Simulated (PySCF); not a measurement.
Run report: C₂H₈ClGeN, geometry relaxation

The run: geometry relaxation of C₂H₈ClGeN, SMILES C[N](C)[GeH2][Cl]. Method and program: PBE0-D3(BJ)/def2-SVP geometry optimisation, gas phase (PySCF 2.14.0).

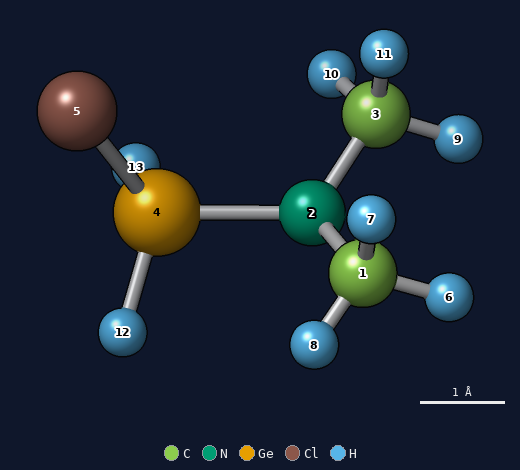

**Figure 1.** The structure as given in the input (ball-and-stick view, seen at a tilt; atoms are numbered from 1 in the order of the input). Sticks mark near contacts. Bond lengths as drawn: Cl–Ge 2.11 Å, C–H 1.06 to 1.11 Å, C–N 1.44 to 1.46 Å, Ge–H 1.49 to 1.50 Å and Ge–N 1.86 Å.

The input
```
{"job": {"xc": "PBE0", "basis": "def2-SVP", "d3": "d3bj", "grid": 1, "shake": 0.01, "kind": "geom"}, "charge": 0, "multiplicity": 1}
C     -0.902970    -1.060770    -0.542960
N     -0.197190    -0.102010     0.274660
C     -0.836300     1.205130     0.300660
Ge     1.652820    -0.229100     0.397110
Cl     2.652370     0.390980    -1.355320
H     -1.942380    -1.145050    -0.160380
H     -0.981880    -0.712470    -1.592840
H     -0.409870    -1.999090    -0.521360
H     -1.826690     1.126920     0.741410
H     -0.234180     1.866590     0.959020
H     -0.899650     1.657460    -0.678350
H      1.927780    -1.687470     0.637220
H      2.003960     0.672000     1.530800
```

The first line tells a small driver script what to run in PySCF; the rest is the geometry in Å.

Hardware: 1 CPU thread, shared host.

Run as:
```bash
OMP_NUM_THREADS=1 python <driver script> task.json out
```

Output
```
step   0  E = -2671.94312842  max force = 0.039981
step   1  E = -2671.94890250  max force = 0.013309
step   2  E = -2671.94978532  max force = 0.007489
step   3  E = -2671.94997384  max force = 0.002490
step   4  E = -2671.94998472  max force = 0.001394
step   5  E = -2671.94998621  max force = 0.001022
step   6  E = -2671.94999031  max force = 0.000559
step   7  E = -2671.94999179  max force = 0.000400
optimisation converged
```

Trajectory as extended XYZ (Å, eV, eV/Å), 8 frames, from step=0 to step=7
```
13
Properties=species:S:1:pos:R:3:forces:R:3 step=0 energy=-72707.27589
C    -0.9030   -1.0608   -0.5430   -0.7891   1.8199   0.0673
N    -0.1972   -0.1020    0.2747    0.5795   0.1200  -0.0498
C    -0.8363    1.2051    0.3007    1.4087  -0.5965   1.0287
Ge    1.6528   -0.2291    0.3971   -2.0559  -0.2610   0.5417
Cl    2.6524    0.3910   -1.3553    0.6158   0.3550  -1.0057
H    -1.9424   -1.1450   -0.1604    0.1782  -0.2909  -0.1011
H    -0.9819   -0.7125   -1.5928   -0.0232  -0.1862  -0.1115
H    -0.4099   -1.9991   -0.5214    0.5003  -1.4079   0.0233
H    -1.8267    1.1269    0.7414   -0.5972  -0.0176   0.1270
H    -0.2342    1.8666    0.9590   -0.2804  -0.0051  -0.2280
H    -0.8996    1.6575   -0.6784   -0.1777   0.4503  -0.8217
H     1.9278   -1.6875    0.6372    0.2397  -0.5404  -0.0127
H     2.0040    0.6720    1.5308    0.4014   0.5603   0.5424
13
Properties=species:S:1:pos:R:3:forces:R:3 step=1 energy=-72707.43301
C    -0.2011   -0.8398   -0.8917    0.2253  -0.5145  -0.0325
N     0.4874    0.1188   -0.0691   -0.3185   0.0180   0.1053
C    -0.1365    1.4139   -0.0267   -0.2394   0.1979  -0.1811
Ge    2.2474   -0.0454    0.2465    0.6844   0.1578  -0.3617
Cl    3.3902    0.5847   -1.5677   -0.2053  -0.1765   0.4693
H    -1.2295   -1.0062   -0.5270   -0.0500   0.0291   0.0352
H    -0.2696   -0.5331   -1.9529    0.0083   0.0546  -0.0404
H     0.3162   -1.8248   -0.8678   -0.1741   0.3445   0.0097
H    -1.1654    1.3386    0.3798    0.0887  -0.0050  -0.0455
H     0.4180    2.1040    0.6241    0.0595   0.0069   0.0463
H    -0.2133    1.8924   -1.0314    0.0326  -0.1032   0.1860
H     2.5877   -1.5356    0.4539   -0.0372   0.2005   0.0115
H     2.6571    0.9351    1.3726   -0.0743  -0.2100  -0.2021
13
Properties=species:S:1:pos:R:3:forces:R:3 step=2 energy=-72707.45703
C    -0.2074   -0.8422   -0.8898    0.0529  -0.0892  -0.0367
N     0.4810    0.1221   -0.0705    0.0281  -0.0154   0.1490
C    -0.1456    1.4192   -0.0248   -0.0086   0.0433  -0.0378
Ge    2.2598   -0.0445    0.2311    0.1043   0.1357  -0.3851
Cl    3.4213    0.5538   -1.5541   -0.1204  -0.1002   0.2352
H    -1.2364   -1.0044   -0.5200   -0.0049   0.0199  -0.0035
H    -0.2769   -0.5311   -1.9514   -0.0176   0.0000  -0.0037
H     0.3069   -1.8171   -0.8644   -0.0266   0.0574   0.0141
H    -1.1714    1.3425    0.3814    0.0138  -0.0131  -0.0053
H     0.4153    2.1041    0.6293    0.0027  -0.0129   0.0062
H    -0.2205    1.8964   -1.0235    0.0082  -0.0060   0.0202
H     2.5926   -1.5210    0.4570   -0.0183  -0.0216   0.0254
H     2.6698    0.9246    1.3426   -0.0133   0.0022   0.0222
13
Properties=species:S:1:pos:R:3:forces:R:3 step=3 energy=-72707.46216
C    -0.2094   -0.8395   -0.8868   -0.0393   0.0887  -0.0214
N     0.4810    0.1261   -0.0686    0.0036  -0.0149   0.0572
C    -0.1432    1.4250   -0.0215    0.0320  -0.0223   0.0227
Ge    2.2618   -0.0441    0.2132    0.0164   0.0263  -0.1281
Cl    3.4310    0.5085   -1.5574   -0.0207  -0.0295   0.0237
H    -1.2385   -0.9968   -0.5142    0.0030   0.0055  -0.0084
H    -0.2829   -0.5291   -1.9490   -0.0054  -0.0106   0.0104
H     0.3027   -1.8109   -0.8589    0.0285  -0.0640   0.0098
H    -1.1678    1.3452    0.3846   -0.0150   0.0057   0.0016
H     0.4200    2.1041    0.6369   -0.0110  -0.0038  -0.0021
H    -0.2168    1.9050   -1.0167    0.0000   0.0234  -0.0363
H     2.5756   -1.5198    0.4639   -0.0020  -0.0443   0.0217
H     2.6749    0.9289    1.3171    0.0101   0.0398   0.0492
13
Properties=species:S:1:pos:R:3:forces:R:3 step=4 energy=-72707.46246
C    -0.2145   -0.8329   -0.8834   -0.0223   0.0717  -0.0112
N     0.4811    0.1292   -0.0645    0.0016  -0.0068   0.0186
C    -0.1380    1.4308   -0.0188    0.0279  -0.0249   0.0183
Ge    2.2643   -0.0498    0.2036   -0.0340  -0.0141   0.0275
Cl    3.4306    0.4582   -1.5727    0.0133  -0.0047  -0.0491
H    -1.2448   -0.9837   -0.5123    0.0016   0.0024   0.0007
H    -0.2866   -0.5228   -1.9456    0.0035  -0.0088   0.0033
H     0.2929   -1.8075   -0.8540    0.0126  -0.0438   0.0047
H    -1.1644    1.3536    0.3839   -0.0071   0.0072  -0.0040
H     0.4245    2.1061    0.6437   -0.0036   0.0037  -0.0017
H    -0.2069    1.9134   -1.0136    0.0021   0.0150  -0.0239
H     2.5624   -1.5267    0.4789   -0.0003  -0.0093   0.0105
H     2.6879    0.9346    1.2976    0.0047   0.0125   0.0064
13
Properties=species:S:1:pos:R:3:forces:R:3 step=5 energy=-72707.46250
C    -0.2181   -0.8282   -0.8809   -0.0005   0.0216  -0.0102
N     0.4810    0.1309   -0.0617   -0.0094  -0.0086   0.0101
C    -0.1323    1.4350   -0.0188    0.0084  -0.0067   0.0025
Ge    2.2637   -0.0560    0.2025   -0.0183  -0.0144   0.0526
Cl    3.4242    0.4308   -1.5831    0.0127  -0.0044  -0.0403
H    -1.2495   -0.9740   -0.5115   -0.0030   0.0029   0.0038
H    -0.2871   -0.5194   -1.9435    0.0056  -0.0044  -0.0009
H     0.2850   -1.8066   -0.8500   -0.0077  -0.0036   0.0040
H    -1.1603    1.3623    0.3815    0.0015   0.0075  -0.0080
H     0.4306    2.1090    0.6446    0.0026   0.0041  -0.0008
H    -0.1976    1.9179   -1.0147    0.0063   0.0023  -0.0038
H     2.5542   -1.5334    0.4883   -0.0005   0.0071   0.0061
H     2.6949    0.9343    1.2901    0.0023  -0.0034  -0.0152
13
Properties=species:S:1:pos:R:3:forces:R:3 step=6 energy=-72707.46261
C    -0.2205   -0.8257   -0.8796    0.0089  -0.0044  -0.0116
N     0.4806    0.1317   -0.0602   -0.0119  -0.0152   0.0159
C    -0.1284    1.4377   -0.0198   -0.0013   0.0069  -0.0063
Ge    2.2624   -0.0605    0.2042   -0.0034  -0.0050   0.0287
Cl    3.4185    0.4180   -1.5884    0.0053  -0.0100  -0.0160
H    -1.2528   -0.9681   -0.5116   -0.0047   0.0045   0.0036
H    -0.2865   -0.5179   -1.9426    0.0048  -0.0021  -0.0018
H     0.2795   -1.8065   -0.8473   -0.0159   0.0158   0.0046
H    -1.1574    1.3690    0.3788    0.0051   0.0065  -0.0090
H     0.4353    2.1108    0.6438    0.0046   0.0032  -0.0006
H    -0.1907    1.9198   -1.0166    0.0082  -0.0030   0.0054
H     2.5503   -1.5378    0.4938   -0.0019   0.0084   0.0056
H     2.6983    0.9322    1.2881    0.0020  -0.0055  -0.0184
13
Properties=species:S:1:pos:R:3:forces:R:3 step=7 energy=-72707.46265
C    -0.2218   -0.8246   -0.8790    0.0061  -0.0027  -0.0132
N     0.4802    0.1320   -0.0595   -0.0100  -0.0175   0.0206
C    -0.1263    1.4391   -0.0204   -0.0015   0.0092  -0.0056
Ge    2.2616   -0.0629    0.2054   -0.0003  -0.0013   0.0136
Cl    3.4160    0.4114   -1.5902    0.0026  -0.0119  -0.0069
H    -1.2547   -0.9651   -0.5118   -0.0043   0.0053   0.0026
H    -0.2862   -0.5173   -1.9424    0.0039  -0.0019  -0.0011
H     0.2763   -1.8061   -0.8458   -0.0134   0.0127   0.0052
H    -1.1559    1.3727    0.3772    0.0043   0.0059  -0.0083
H     0.4379    2.1116    0.6433    0.0043   0.0021  -0.0013
H    -0.1868    1.9207   -1.0175    0.0085  -0.0022   0.0034
H     2.5484   -1.5397    0.4967   -0.0027   0.0051   0.0061
H     2.7000    0.9308    1.2869    0.0024  -0.0027  -0.0152
```

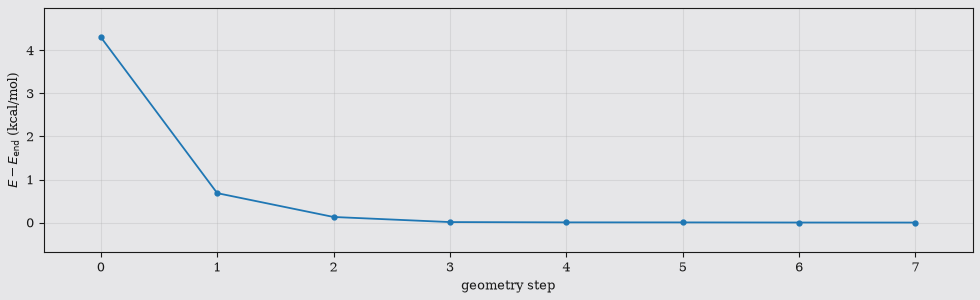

**Figure 2.** Progress of the relaxation, step by step (steps are counted from 0).

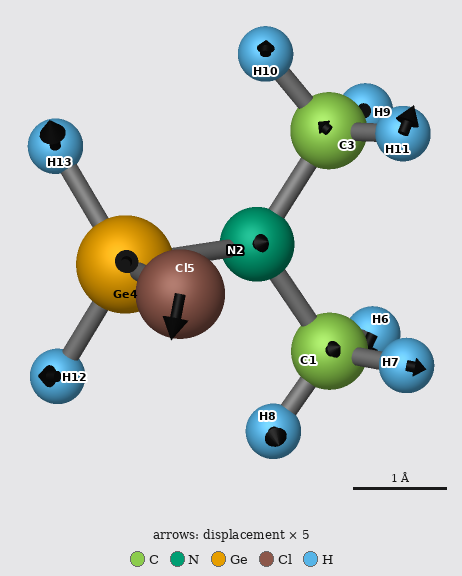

**Figure 3.** The starting structure with the displacements as black arrows, magnified 5 times (ball-and-stick view, seen at a tilt). The two geometries are laid on each other by the best rigid fit. The energy falls by 4.31 kcal/mol in 7 geometry steps. Largest force component: 2.1 eV/Å at the start, 0.021 eV/Å at the end. Cl5 moves most after the best rigid fit: 0.10 Å. Largest moves by element: Cl 0.10 Å, H 0.09 Å, Ge 0.07 Å, N 0.04 Å, C 0.04 Å. Among the contacts that change: Ge4–Cl5 2.111 → 2.187 Å, N2–Ge4 1.858 → 1.812 Å, Ge4–H13 1.490 → 1.533 Å, C1–H8 1.060 → 1.101 Å. Among the angles that change: N2–Ge4–H13 104.1° → 108.3°, Cl5–Ge4–H12 109.3° → 105.4°, H6–C1–H8 111.2° → 107.4°. (Atoms are counted from 1 in the order of the input.)

Summary

- outcome: converged
- total energy: −2671.949992 hartree
- dipole moment: 2.23 D
- point group: C1
- wall time: 68 s
- peak memory: 0.56 GiB

Hardware used: one thread of Arm Neoverse V1. The machine was shared with other jobs.
